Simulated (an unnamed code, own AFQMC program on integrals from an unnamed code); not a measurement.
# The gallium atom (doublet): AFQMC on the coupled-cluster ladder, cc-pVQZ, part 2 of 2

unnamed code, Gaussian basis, and an in-house AFQMC program on its integrals; all values are calculated; cc-pVQZ, frozen cores. The steps go on from the part before.

**12. Phaseless AFQMC, CISD trial on UHF**

It reads the integrals that the CCSD(T) run on this determinant wrote.

Launch:

```bash
$ afqmc ham --method phaseless --trial cisd --walkers 4000 --populations 20 --least-time 60 --time-step 0.005 --steps-per-block 50 --equilibration-blocks 28 --max-blocks 4000 --target-error 7e-05 --factor-cut 1e-05 --start spin_pure --seed 6210 --release-times 0.24,0.5,1,1.5 --release-step 0.02 --release-every 3 --taylor-order 6
```

What it wrote:

```text
orbitals 54  electrons 2 1  factors 406 of 437
reference energy -1923.26422142 Eh
CCSD correlation -0.04824640 Eh in 9 cycles, weight of the determinant in the CISD state 0.9439
energy of the start -1923.312448 Eh
 block  time / (1/Eh)  mean weight  energy / Eh
     1     0.250  1.0000  -1923.312509
     2     0.500  0.9999  -1923.312636
     3     0.750  0.9999  -1923.312771
     4     1.000  1.0001  -1923.312902
     5     1.250  0.9999  -1923.313008
     6     1.500  1.0001  -1923.313139
     7     1.750  1.0000  -1923.313243
     8     2.000  1.0000  -1923.313295
     9     2.250  0.9999  -1923.313378
    10     2.500  0.9999  -1923.313433
    11     2.750  1.0000  -1923.313404
    12     3.000  1.0000  -1923.313436
    13     3.250  0.9999  -1923.313502
    14     3.500  1.0000  -1923.313541
    15     3.750  1.0001  -1923.313589
    16     4.000  1.0001  -1923.313620
    17     4.250  0.9999  -1923.313637
    18     4.500  1.0000  -1923.313576
    19     4.750  1.0001  -1923.313525
    20     5.000  1.0001  -1923.313542
    21     5.250  0.9999  -1923.313564
    22     5.500  1.0001  -1923.313596
    23     5.750  1.0000  -1923.313620
    24     6.000  1.0000  -1923.313578
    25     6.250  0.9999  -1923.313591
    26     6.500  1.0000  -1923.313622
    27     6.750  1.0000  -1923.313593
    28     7.000  1.0001  -1923.313593
    29     7.250  1.0001  -1923.313547
    30     7.500  1.0000  -1923.313539
    31     7.750  1.0000  -1923.313600
    32     8.000  1.0000  -1923.313578
    33     8.250  1.0000  -1923.313626
    34     8.500  1.0000  -1923.313639
    35     8.750  0.9999  -1923.313683
    36     9.000  0.9999  -1923.313619
    37     9.250  1.0001  -1923.313645
    38     9.500  0.9996  -1923.313648
    39     9.750  1.0000  -1923.313650
    40    10.000  1.0000  -1923.313587
    41    10.250  1.0001  -1923.313528
    42    10.500  1.0002  -1923.313579
    43    10.750  0.9999  -1923.313533
    44    11.000  1.0001  -1923.313617
    45    11.250  1.0001  -1923.313590
    46    11.500  1.0001  -1923.313590
    47    11.750  1.0001  -1923.313602
    48    12.000  1.0001  -1923.313545
    49    12.250  1.0001  -1923.313525
    50    12.500  0.9999  -1923.313508
    51    12.750  1.0001  -1923.313550
    52    13.000  0.9998  -1923.313504
    53    13.250  1.0001  -1923.313543
    54    13.500  1.0001  -1923.313644
    55    13.750  1.0000  -1923.313639
    56    14.000  0.9998  -1923.313689
    57    14.250  1.0000  -1923.313661
    58    14.500  1.0000  -1923.313592
    59    14.750  1.0000  -1923.313629
    60    15.000  1.0000  -1923.313574
    61    15.250  1.0000  -1923.313645
    62    15.500  1.0000  -1923.313741
    63    15.750  1.0000  -1923.313631
    64    16.000  1.0001  -1923.313648
    65    16.250  0.9999  -1923.313558
    66    16.500  1.0002  -1923.313598
    67    16.750  0.9999  -1923.313650
    68    17.000  0.9999  -1923.314127
    69    17.250  1.0001  -1923.313612
    70    17.500  1.0002  -1923.313619
    71    17.750  1.0002  -1923.313661
    72    18.000  1.0000  -1923.313599
    73    18.250  1.0001  -1923.313662
    74    18.500  1.0001  -1923.313619
    75    18.750  1.0001  -1923.313645
    76    19.000  0.9999  -1923.313598
    77    19.250  1.0001  -1923.313605
    78    19.500  1.0001  -1923.313512
error from the spread of 20 populations
released: time / (1/Eh)  energy / Eh  error  mean overlap
  0.24  -1923.313627  0.000021  1.0001
  0.50  -1923.313662  0.000019  0.9996
  1.00  -1923.313695  0.000016  0.9989
  1.50  -1923.311520  0.002228  0.9966
energy -1923.313615 +/- 0.000022 Eh
```

Energy -52336.0296 ± 0.0006 eV. Caveats: constraint bias not in the error.

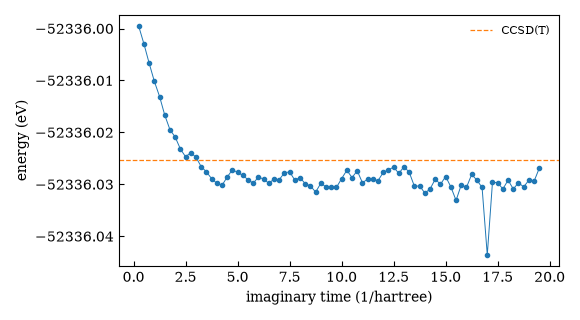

Block energies along the walk.

**13. Phaseless AFQMC, single-determinant trial on UHF**

It reads the integrals that the CCSD(T) run on this determinant wrote.

Launch:

```bash
$ afqmc ham --method phaseless --trial hf --walkers 4000 --populations 20 --least-time 40 --time-step 0.005 --steps-per-block 20 --equilibration-blocks 112 --max-blocks 4000 --target-error 0.00033 --factor-cut 1e-05 --start spin_pure --seed 2082 --taylor-order 6
```

What it wrote:

```text
orbitals 54  electrons 2 1  factors 406 of 437
reference energy -1923.26422142 Eh
CCSD correlation -0.04824640 Eh in 9 cycles, weight of the determinant in the CISD state 0.9439
energy of the start -1923.264304 Eh
 block  time / (1/Eh)  mean weight  energy / Eh
     1     0.100  1.0001  -1923.270023
     2     0.200  1.0002  -1923.274707
     3     0.300  1.0002  -1923.278397
     4     0.400  1.0002  -1923.281646
     5     0.500  1.0001  -1923.284430
     6     0.600  1.0002  -1923.286885
     7     0.700  1.0000  -1923.289195
     8     0.800  1.0001  -1923.291337
     9     0.900  1.0001  -1923.292976
    10     1.000  1.0001  -1923.294675
    13     1.300  1.0001  -1923.299155
    19     1.900  0.9999  -1923.303236
    25     2.500  1.0000  -1923.307249
    31     3.100  0.9999  -1923.308770
    37     3.700  0.9999  -1923.311042
    43     4.300  1.0001  -1923.311849
    49     4.900  1.0000  -1923.312178
    55     5.500  0.9997  -1923.312037
    61     6.100  0.9998  -1923.311504
    67     6.700  1.0000  -1923.310389
    73     7.300  1.0001  -1923.311660
    79     7.900  1.0000  -1923.313381
    85     8.500  1.0001  -1923.313276
    91     9.100  1.0000  -1923.313437
    97     9.700  1.0001  -1923.313946
   103    10.300  0.9999  -1923.312676
   109    10.900  1.0001  -1923.313414
   115    11.500  1.0000  -1923.312145
   121    12.100  0.9998  -1923.313116
   127    12.700  0.9996  -1923.313005
   133    13.300  1.0002  -1923.313133
   139    13.900  1.0001  -1923.310979
   145    14.500  0.9999  -1923.310504
   151    15.100  0.9999  -1923.310444
   157    15.700  1.0000  -1923.310772
   163    16.300  1.0000  -1923.309814
   169    16.900  1.0000  -1923.311960
   175    17.500  1.0002  -1923.309589
   181    18.100  0.9998  -1923.309933
   187    18.700  1.0001  -1923.310995
   193    19.300  1.0001  -1923.312067
   199    19.900  0.9999  -1923.312614
   205    20.500  1.0001  -1923.312037
   211    21.100  0.9997  -1923.310963
   217    21.700  0.9998  -1923.310345
   223    22.300  1.0001  -1923.310366
   229    22.900  0.9999  -1923.310411
   235    23.500  1.0001  -1923.310656
   241    24.100  1.0001  -1923.310655
   247    24.700  1.0001  -1923.312249
   253    25.300  0.9999  -1923.311578
   259    25.900  0.9999  -1923.312062
   265    26.500  1.0002  -1923.310714
   271    27.100  1.0000  -1923.310447
error from the spread of 20 populations
energy -1923.311248 +/- 0.000328 Eh
```

Energy -52335.9653 ± 0.0089 eV. Caveats: constraint bias not in the error.

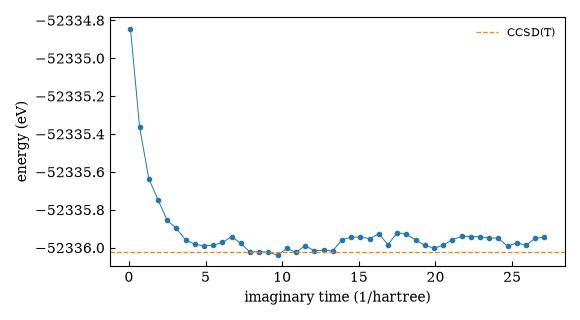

Block energies along the walk.

**14. AFQMC on the ladder**

The full CI on restricted orbitals is not used as the yardstick for these unrestricted rows.

On the UHF determinant, counted from CCSD(T) (a yardstick, not exact):

| level | energy (eV) | from CCSD(T) (meV) | statistical error (meV) |
| --- | --- | --- | --- |
| HF | -52334.6856 | +1339.7 |  |
| MP2 | -52335.6663 | +359.0 |  |
| CCSD | -52335.9984 | +26.8 |  |
| CCSD(T) | -52336.0252 | 0.0 |  |
| Phaseless AFQMC, CISD trial, step 0.005, 4000 walkers | -52336.0296 | -4.4 | 0.6 |
| Phaseless AFQMC, single-determinant trial, step 0.005, 4000 walkers | -52335.9653 | +60.0 | 8.9 |

The functionals' totals stand on their own zeros and serve differences with other points: PBE -52369.812 eV; r2SCAN -52377.284 eV; PBE0 -52370.828 eV; B3LYP -52379.241 eV; wB97M-V -52374.983 eV; B2PLYP -52366.572 eV.

**15. Outcome**

The summary covers parts 1 to 2.

| quantity | value |
| --- | --- |
| Phaseless AFQMC, CISD trial on UHF from CCSD(T) | -4.4 ± 0.6 meV |
| Phaseless AFQMC, single-determinant trial on UHF from CCSD(T) | +60.0 ± 8.9 meV |

In words: On UHF the phaseless walk with the CISD trial lies -4.4 meV from CCSD(T), 7 times its error bar. A single-determinant trial moves the result by +64.4 meV. Error bars are statistical and leave out the constraint, the time step and what remains of the start.
